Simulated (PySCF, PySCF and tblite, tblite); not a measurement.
**C₅H₁₀FN: a scan of pseudorotation**

How do energy and shieldings of C₅H₁₀FN (`CN1CC[C@H](F)C1`) change along pseudorotation?

Computed with tblite 0.8.0 (tight binding) and PySCF 2.14.0 (DFT, with response routines of our own); each step states its level. Atoms count from 0 throughout.

## 1. The starting structure

17 atoms, charge 0, multiplicity 1; geometry from: force field or distance geometry start.

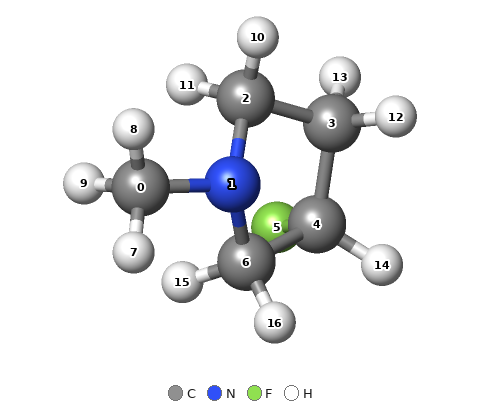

The starting geometry (carbon grey, nitrogen blue, fluorine green, hydrogen white), atoms numbered.

## 2. GFN2-xTB relaxation, start minimum

What the job is given:

```
{"job": {"xc": "GFN2-xTB", "basis": "xTB", "kind": "relax"}, "charge": 0, "multiplicity": 1}
C      2.092800     0.110600     0.217200
N      0.659700     0.093900     0.529300
C      0.025100    -1.158300     0.122600
C     -1.455500    -0.789500     0.235400
C     -1.510000     0.627000    -0.267700
F     -1.845700     0.596900    -1.599400
C     -0.082200     1.165900    -0.138700
H      2.538900     1.062500     0.549300
H      2.612900    -0.692900     0.748800
H      2.268800    -0.004800    -0.850700
H      0.278700    -1.997100     0.765800
H      0.255000    -1.417700    -0.917400
H     -1.763900    -0.824900     1.307400
H     -2.087600    -1.477600    -0.331400
H     -2.255200     1.243800     0.252200
H      0.320700     1.401000    -1.113500
H     -0.059600     2.073200     0.480800
```

The run is started by

```sh
> OMP_NUM_THREADS=1 python ens_run.py task.json out
```

One launch serves the whole session.

Standard output:

```text
step      E/eV     max force
  0    -638.54953    1.474
  1    -638.60574    0.314
  2    -638.61356    0.257
  3    -638.62316    0.204
  4    -638.62780    0.186
  5    -638.63178    0.139
  6    -638.63342    0.090
  7    -638.63443    0.091
  8    -638.63510    0.060
  9    -638.63552    0.051
 10    -638.63574    0.045
 11    -638.63590    0.039
 12    -638.63609    0.036
 13    -638.63628    0.041
 14    -638.63644    0.041
 15    -638.63655    0.030
 16    -638.63665    0.025
 17    -638.63673    0.025
 18    -638.63681    0.022
 19    -638.63687    0.021
 20    -638.63691    0.018
 21    -638.63695    0.013
 22    -638.63698    0.013
 23    -638.63700    0.010
 24    -638.63701    0.009
 25    -638.63702    0.008
 26    -638.63704    0.009
 27    -638.63705    0.010
 28    -638.63706    0.012
 29    -638.63708    0.014
 30    -638.63710    0.014
 31    -638.63714    0.015
 32    -638.63720    0.020
 33    -638.63728    0.027
 34    -638.63738    0.031
 35    -638.63747    0.029
 36    -638.63755    0.025
 37    -638.63764    0.026
 38    -638.63772    0.028
 39    -638.63780    0.034
 40    -638.63788    0.030
 41    -638.63793    0.017
 42    -638.63798    0.013
 43    -638.63800    0.012
 44    -638.63802    0.010
 45    -638.63804    0.010
 46    -638.63805    0.010
 47    -638.63807    0.009
 48    -638.63808    0.010
 49    -638.63809    0.009
 50    -638.63811    0.011
 51    -638.63812    0.011
 52    -638.63814    0.009
 53    -638.63816    0.011
 54    -638.63817    0.010
 55    -638.63819    0.012
 56    -638.63821    0.013
 57    -638.63822    0.010
 58    -638.63823    0.007
 59    -638.63824    0.007
 60    -638.63825    0.007
 61    -638.63825    0.007
 62    -638.63826    0.008
 63    -638.63828    0.012
 64    -638.63830    0.017
 65    -638.63832    0.015
 66    -638.63834    0.010
 67    -638.63834    0.006
 68    -638.63835    0.006
 69    -638.63836    0.006
 70    -638.63836    0.006
 71    -638.63837    0.005
 72    -638.63837    0.006
 73    -638.63837    0.006
 74    -638.63838    0.005
 75    -638.63838    0.003
 76    -638.63838    0.002
```

The energy fell by 0.089 eV, and the atoms moved 0.07 Å (root mean square).

## 3. Relaxed scan, pseudorotation

What the job is given:

```
{"job": {"xc": "GFN2-xTB", "basis": "xTB", "coordinate": [["phase", [1, 2, 3, 4, 6], 1]], "kind": "drive"}, "charge": 0, "multiplicity": 1}
C      2.089500     0.122488     0.245304
N      0.671013     0.084076     0.499910
C      0.026131    -1.158186     0.112884
C     -1.455396    -0.815638     0.233175
C     -1.517899     0.638572    -0.243584
F     -1.966457     0.695837    -1.550486
C     -0.071366     1.141805    -0.167374
H      2.485831     1.076303     0.590455
H      2.570051    -0.678732     0.804600
H      2.334646     0.004139    -0.822875
H      0.333350    -1.962325     0.782666
H      0.271599    -1.445764    -0.924290
H     -1.772768    -0.873853     1.272689
H     -2.092639    -1.453069    -0.376010
H     -2.222174     1.247605     0.330345
H      0.287510     1.317641    -1.195040
H      0.022069     2.071129     0.397722
```

Standard output:

```text
point  coordinate     E/eV
  0    125.900     -638.63481
  1    143.800     -638.61707
  2    161.800     -638.59035
  3    179.900     -638.56670
  4    198.000     -638.55533
  5    216.100     -638.56137
  6    234.200     -638.58298
  7    252.200     -638.61274
  8    270.100     -638.63248
  9    287.800     -638.62427
 10    305.800     -638.59735
 11    323.800     -638.57070
 12    341.900     -638.55586
 13    360.000     -638.55567
 14    378.100     -638.56434
 15    396.100     -638.57745
 16    414.100     -638.59262
 17    432.100     -638.60928
 18    450.100     -638.62609
 19    468.000     -638.63704
```

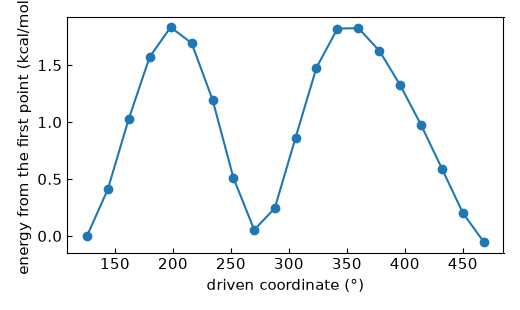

Energy along the scan.

## 4. Shieldings, coordinate held at 0: PBE0/pcSseg-1

What the job is given:

```
{"job": {"kind": "nmr", "xc": "PBE0", "basis": "pcSseg-1", "every": 2, "pop": false}, "charge": 0, "multiplicity": 1}
C      2.033283    -0.048021    -0.094298
N      0.752822     0.113430     0.554462
C     -0.077639    -1.092919     0.583163
C     -1.322460    -0.793209    -0.250848
C     -1.482354     0.707605    -0.033632
F     -2.190813     1.303986    -1.052155
C     -0.037027     1.207414     0.001026
H      2.585527     0.887340    -0.011696
H      2.596168    -0.824783     0.421066
H      1.951720    -0.313079    -1.160754
H     -0.360907    -1.286626     1.624675
H      0.470281    -1.959932     0.210150
H     -2.193000    -1.366547     0.058632
H     -1.137900    -0.972660    -1.311383
H     -2.022621     0.935201     0.891433
H      0.266048     1.452579    -1.027182
H      0.080479     2.102362     0.616985
```

Standard output:

```text
coarse grid: 13784 points
cycle   1  E = -350.5924608256  dE =  8.434e-01  |g| = 5.075e-01  |ddm| = 3.510e+00
cycle   2  E = -350.5749215682  dE =  1.754e-02  |g| = 6.434e-01  |ddm| = 9.184e-01
cycle   3  E = -350.6420995330  dE = -6.718e-02  |g| = 6.401e-02  |ddm| = 4.986e-01
cycle   4  E = -350.6427130359  dE = -6.135e-04  |g| = 2.767e-02  |ddm| = 6.095e-02
cycle   5  E = -350.6428783313  dE = -1.653e-04  |g| = 5.534e-03  |ddm| = 2.581e-02
cycle   6  E = -350.6428844947  dE = -6.163e-06  |g| = 1.730e-03  |ddm| = 6.413e-03
final grid: 132360 points
cycle   7  E = -350.6907377005  dE = -4.254e-05  |g| = 9.640e-03  |ddm| = 3.035e-02
cycle   8  E = -350.6907220414  dE =  1.566e-05  |g| = 1.320e-02  |ddm| = 1.993e-02
cycle   9  E = -350.6907595840  dE = -3.754e-05  |g| = 1.282e-03  |ddm| = 1.145e-02
cycle  10  E = -350.6907598690  dE = -2.850e-07  |g| = 2.089e-04  |ddm| = 1.017e-03
cycle  11  E = -350.6907598762  dE = -7.188e-09  |g| = 3.971e-05  |ddm| = 1.652e-04
cycle  12  E = -350.6907598765  dE = -2.841e-10  |g| = 1.559e-05  |ddm| = 5.016e-05
converged SCF energy = -350.6907598765

GIAO shielding tensors (ppm)
atom      isotropic    diamagn.    paramagn.     s11        s22        s33       span
  0 C      139.546     245.545    -105.999    115.859    120.115    182.664     66.805
  1 N      231.908     324.778     -92.869    150.405    264.896    280.424    130.018
  2 C      131.863     246.314    -114.451     96.652    120.776    178.161     81.508
  3 C      152.062     250.050     -97.988    126.087    155.132    174.968     48.881
  4 C       88.871     246.272    -157.401     43.259     80.897    142.458     99.199
  5 F      390.380     470.078     -79.698    367.350    385.526    418.265     50.915
  6 C      123.170     246.785    -123.615     90.096    117.631    161.784     71.689
  7 H       29.238      29.138       0.099     24.780     26.550     36.383     11.602
  8 H       29.165      29.263      -0.098     24.679     26.519     36.298     11.619
  9 H       29.365      30.165      -0.800     25.068     27.869     35.157     10.089
 10 H       28.344      30.397      -2.053     22.948     26.879     35.204     12.256
 11 H       29.143      31.055      -1.912     24.994     28.348     34.087      9.092
 12 H       29.880      29.706       0.174     26.072     27.233     36.337     10.265
 13 H       29.656      30.898      -1.242     26.542     28.304     34.121      7.579
 14 H       26.287      30.283      -3.996     23.384     26.549     28.928      5.545
 15 H       29.328      31.223      -1.895     25.571     28.695     33.718      8.147
 16 H       28.106      29.848      -1.741     24.029     26.715     33.575      9.546
```

It took 9.3 s on 1 thread of AMD EPYC 9R45, shared host; peak memory 0.76 GiB.

In short: HOMO -6.03 eV, LUMO 1.29 eV; dipole 1.45 D.

## 5. Shieldings, coordinate held at 72.1: PBE0/pcSseg-1

What the job is given:

```
{"job": {"kind": "nmr", "xc": "PBE0", "basis": "pcSseg-1", "every": 2, "pop": false}, "charge": 0, "multiplicity": 1}
C      2.086572     0.031171     0.290090
N      0.661380     0.080627     0.502025
C     -0.024914    -1.159645     0.168376
C     -1.498215    -0.769846    -0.009545
C     -1.487798     0.764148    -0.063871
F     -2.245990     1.234004    -1.114552
C     -0.014705     1.122358    -0.243032
H      2.523493     0.980882     0.594340
H      2.506652    -0.760850     0.908170
H      2.353722    -0.161025    -0.761996
H      0.123219    -1.880207     0.975015
H      0.371693    -1.597105    -0.763482
H     -2.112837    -1.128281     0.813614
H     -1.906875    -1.161182    -0.940053
H     -1.911044     1.213604     0.839170
H      0.228665     1.105914    -1.320006
H      0.236740     2.104226     0.159591
```

Standard output:

```text
coarse grid: 13784 points
cycle   1  E = -350.5974523048  dE =  8.442e-01  |g| = 5.060e-01  |ddm| = 3.539e+00
cycle   2  E = -350.5796667008  dE =  1.779e-02  |g| = 6.430e-01  |ddm| = 8.677e-01
cycle   3  E = -350.6466152189  dE = -6.695e-02  |g| = 6.185e-02  |ddm| = 4.676e-01
cycle   4  E = -350.6471809681  dE = -5.657e-04  |g| = 2.742e-02  |ddm| = 5.849e-02
cycle   5  E = -350.6473436321  dE = -1.627e-04  |g| = 5.191e-03  |ddm| = 2.478e-02
cycle   6  E = -350.6473488392  dE = -5.207e-06  |g| = 1.945e-03  |ddm| = 6.059e-03
final grid: 132360 points
cycle   7  E = -350.6963473686  dE = -4.325e-05  |g| = 9.988e-03  |ddm| = 3.096e-02
cycle   8  E = -350.6963294321  dE =  1.794e-05  |g| = 1.383e-02  |ddm| = 2.116e-02
cycle   9  E = -350.6963712338  dE = -4.180e-05  |g| = 1.369e-03  |ddm| = 1.200e-02
cycle  10  E = -350.6963715664  dE = -3.326e-07  |g| = 2.333e-04  |ddm| = 1.042e-03
cycle  11  E = -350.6963715755  dE = -9.147e-09  |g| = 4.861e-05  |ddm| = 1.728e-04
cycle  12  E = -350.6963715760  dE = -4.098e-10  |g| = 2.093e-05  |ddm| = 5.565e-05
converged SCF energy = -350.6963715760

GIAO shielding tensors (ppm)
atom      isotropic    diamagn.    paramagn.     s11        s22        s33       span
  0 C      143.146     245.243    -102.097    110.392    133.124    185.922     75.530
  1 N      216.770     324.556    -107.787    148.446    241.678    260.185    111.738
  2 C      130.123     247.081    -116.958     98.094    118.181    174.095     76.002
  3 C      151.926     250.160     -98.234    119.665    159.844    176.270     56.604
  4 C       90.484     245.590    -155.106     47.600     80.826    143.025     95.424
  5 F      382.893     470.408     -87.515    364.728    389.115    394.836     30.108
  6 C      121.892     248.595    -126.703     92.120    113.863    159.694     67.574
  7 H       29.128      29.206      -0.079     24.413     26.507     36.463     12.049
  8 H       29.198      29.208      -0.011     24.669     26.430     36.494     11.825
  9 H       29.923      29.554       0.369     26.399     27.549     35.821      9.422
 10 H       28.724      30.713      -1.988     24.336     26.743     35.094     10.758
 11 H       29.455      31.286      -1.831     25.085     29.134     34.146      9.061
 12 H       29.274      29.761      -0.487     24.800     27.521     35.502     10.703
 13 H       29.795      30.004      -0.209     26.081     27.975     35.330      9.248
 14 H       26.303      29.867      -3.564     23.408     26.248     29.254      5.846
 15 H       29.586      31.282      -1.697     26.120     28.930     33.707      7.587
 16 H       28.471      30.723      -2.252     24.851     26.813     33.748      8.897
```

It took 9.1 s on 1 thread of AMD EPYC 9R45, shared host; peak memory 0.74 GiB.

This run: HOMO -6.35 eV, LUMO 1.30 eV; dipole 1.59 D.

## 6. Shieldings, coordinate held at 143.8: PBE0/pcSseg-1

What the job is given:

```
{"job": {"kind": "nmr", "xc": "PBE0", "basis": "pcSseg-1", "every": 2, "pop": false}, "charge": 0, "multiplicity": 1}
C      2.082106     0.100944     0.095247
N      0.702070     0.072952     0.510877
C      0.008097    -1.163600     0.184606
C     -1.464004    -0.781241     0.277204
C     -1.468652     0.605368    -0.356584
F     -1.580121     0.491239    -1.731235
C     -0.100961     1.186367     0.009190
H      2.537739     1.029751     0.435956
H      2.605369    -0.734255     0.559318
H      2.202369     0.027463    -0.998084
H      0.292985    -1.942614     0.894193
H      0.241458    -1.511143    -0.836267
H     -1.774959    -0.703335     1.317535
H     -2.119536    -1.468781    -0.252824
H     -2.309773     1.233113    -0.047635
H      0.342632     1.650047    -0.882233
H     -0.190000     1.947916     0.789476
```

Standard output:

```text
coarse grid: 13784 points
cycle   1  E = -350.5965301200  dE =  8.445e-01  |g| = 5.174e-01  |ddm| = 3.507e+00
cycle   2  E = -350.5724356647  dE =  2.409e-02  |g| = 6.792e-01  |ddm| = 9.108e-01
cycle   3  E = -350.6482132103  dE = -7.578e-02  |g| = 6.400e-02  |ddm| = 5.090e-01
cycle   4  E = -350.6488285489  dE = -6.153e-04  |g| = 2.803e-02  |ddm| = 5.892e-02
cycle   5  E = -350.6489979241  dE = -1.694e-04  |g| = 5.032e-03  |ddm| = 2.476e-02
cycle   6  E = -350.6490029416  dE = -5.017e-06  |g| = 1.543e-03  |ddm| = 5.528e-03
final grid: 132360 points
cycle   7  E = -350.6969479299  dE = -4.328e-05  |g| = 9.756e-03  |ddm| = 3.135e-02
cycle   8  E = -350.6969330134  dE =  1.492e-05  |g| = 1.311e-02  |ddm| = 1.995e-02
cycle   9  E = -350.6969707617  dE = -3.775e-05  |g| = 1.263e-03  |ddm| = 1.123e-02
cycle  10  E = -350.6969710387  dE = -2.770e-07  |g| = 2.464e-04  |ddm| = 9.900e-04
cycle  11  E = -350.6969710488  dE = -1.008e-08  |g| = 4.649e-05  |ddm| = 1.968e-04
cycle  12  E = -350.6969710491  dE = -3.683e-10  |g| = 1.901e-05  |ddm| = 5.458e-05
converged SCF energy = -350.6969710491

GIAO shielding tensors (ppm)
atom      isotropic    diamagn.    paramagn.     s11        s22        s33       span
  0 C      142.707     245.120    -102.413    111.994    131.941    184.184     72.191
  1 N      221.663     323.858    -102.195    144.315    247.288    273.386    129.071
  2 C      129.391     246.746    -117.355     97.870    117.945    172.358     74.487
  3 C      148.547     249.663    -101.116    129.188    151.113    165.340     36.153
  4 C       88.252     245.023    -156.771     58.377     80.347    126.031     67.653
  5 F      365.846     474.951    -109.105    298.321    366.868    432.349    134.028
  6 C      121.020     246.379    -125.358     91.757    117.597    153.706     61.950
  7 H       29.034      29.032       0.001     24.463     26.240     36.398     11.936
  8 H       29.067      29.100      -0.033     24.436     26.378     36.387     11.950
  9 H       29.659      29.637       0.021     25.691     27.701     35.584      9.894
 10 H       28.695      30.467      -1.773     24.297     26.569     35.217     10.920
 11 H       29.166      31.304      -2.138     25.263     28.202     34.033      8.770
 12 H       29.857      30.521      -0.664     25.585     27.344     36.642     11.057
 13 H       29.654      29.511       0.142     26.117     26.801     36.044      9.927
 14 H       26.531      29.496      -2.964     22.677     26.273     30.643      7.966
 15 H       29.192      30.547      -1.356     25.116     28.703     33.756      8.640
 16 H       28.135      30.211      -2.075     23.428     26.661     34.317     10.889
```

Wall time 9.1 s (1 thread of AMD EPYC 9R45, shared host); peak memory 0.8 GiB.

Key values: HOMO -6.08 eV, LUMO 1.41 eV; dipole 1.06 D.

## 7. Shieldings, coordinate held at 216.1: PBE0/pcSseg-1

What the job is given:

```
{"job": {"kind": "nmr", "xc": "PBE0", "basis": "pcSseg-1", "every": 2, "pop": false}, "charge": 0, "multiplicity": 1}
C      1.916099     0.065444    -0.345653
N      0.815902     0.101949     0.599616
C      0.018739    -1.127531     0.599141
C     -1.399671    -0.784790     0.096680
C     -1.276158     0.635560    -0.442103
F     -0.966121     0.615080    -1.791208
C     -0.104556     1.204101     0.361858
H      2.483990     0.990447    -0.257103
H      2.572799    -0.762794    -0.083438
H      1.592411    -0.052513    -1.388321
H     -0.020282    -1.519186     1.620138
H      0.487443    -1.881223    -0.036154
H     -2.121829    -0.801788     0.911104
H     -1.733885    -1.466663    -0.683000
H     -2.193578     1.225874    -0.360724
H      0.386076     2.027680    -0.155105
H     -0.484959     1.561334     1.324518
```

Standard output:

```text
coarse grid: 13784 points
cycle   1  E = -350.5914306262  dE =  8.272e-01  |g| = 5.166e-01  |ddm| = 3.498e+00
cycle   2  E = -350.5676788189  dE =  2.375e-02  |g| = 6.772e-01  |ddm| = 9.103e-01
cycle   3  E = -350.6429118820  dE = -7.523e-02  |g| = 6.758e-02  |ddm| = 5.103e-01
cycle   4  E = -350.6436056516  dE = -6.938e-04  |g| = 2.841e-02  |ddm| = 6.021e-02
cycle   5  E = -350.6437787808  dE = -1.731e-04  |g| = 5.466e-03  |ddm| = 2.480e-02
cycle   6  E = -350.6437849320  dE = -6.151e-06  |g| = 1.084e-03  |ddm| = 5.960e-03
final grid: 132360 points
cycle   7  E = -350.6918108377  dE = -4.309e-05  |g| = 9.440e-03  |ddm| = 2.992e-02
cycle   8  E = -350.6917986347  dE =  1.220e-05  |g| = 1.238e-02  |ddm| = 1.813e-02
cycle   9  E = -350.6918320990  dE = -3.346e-05  |g| = 1.143e-03  |ddm| = 9.959e-03
cycle  10  E = -350.6918323111  dE = -2.120e-07  |g| = 2.640e-04  |ddm| = 9.104e-04
cycle  11  E = -350.6918323221  dE = -1.105e-08  |g| = 4.065e-05  |ddm| = 1.960e-04
cycle  12  E = -350.6918323224  dE = -2.779e-10  |g| = 1.544e-05  |ddm| = 4.811e-05
converged SCF energy = -350.6918323224

GIAO shielding tensors (ppm)
atom      isotropic    diamagn.    paramagn.     s11        s22        s33       span
  0 C      136.920     246.377    -109.458    105.540    122.827    182.392     76.853
  1 N      225.404     322.744     -97.340    151.929    246.585    277.697    125.768
  2 C      130.425     245.218    -114.793     91.887    120.976    178.412     86.525
  3 C      150.102     250.580    -100.479    123.913    150.615    175.777     51.864
  4 C       86.407     242.873    -156.466     57.239     76.926    125.056     67.818
  5 F      366.657     475.545    -108.888    314.438    387.299    398.232     83.794
  6 C      120.698     247.138    -126.440     90.967    121.847    149.282     58.315
  7 H       29.211      29.533      -0.322     24.957     26.382     36.294     11.336
  8 H       29.252      29.564      -0.313     24.834     26.508     36.413     11.579
  9 H       28.985      30.540      -1.555     23.893     28.228     34.834     10.941
 10 H       28.282      29.800      -1.518     22.581     27.084     35.180     12.599
 11 H       28.894      31.127      -2.233     24.142     28.519     34.020      9.878
 12 H       29.995      30.458      -0.464     24.929     27.993     37.062     12.132
 13 H       29.391      29.815      -0.424     25.829     27.006     35.339      9.510
 14 H       26.595      29.633      -3.038     22.711     26.455     30.618      7.907
 15 H       28.711      30.814      -2.103     24.623     27.568     33.941      9.318
 16 H       28.777      30.435      -1.658     23.480     27.094     35.758     12.278
```

Run time: 9.2 s. Hardware: 1 thread of AMD EPYC 9R45, shared host; peak memory 0.8 GiB.

In short: HOMO -6.01 eV, LUMO 1.32 eV; dipole 1.06 D.

[end of part 1 of 4]
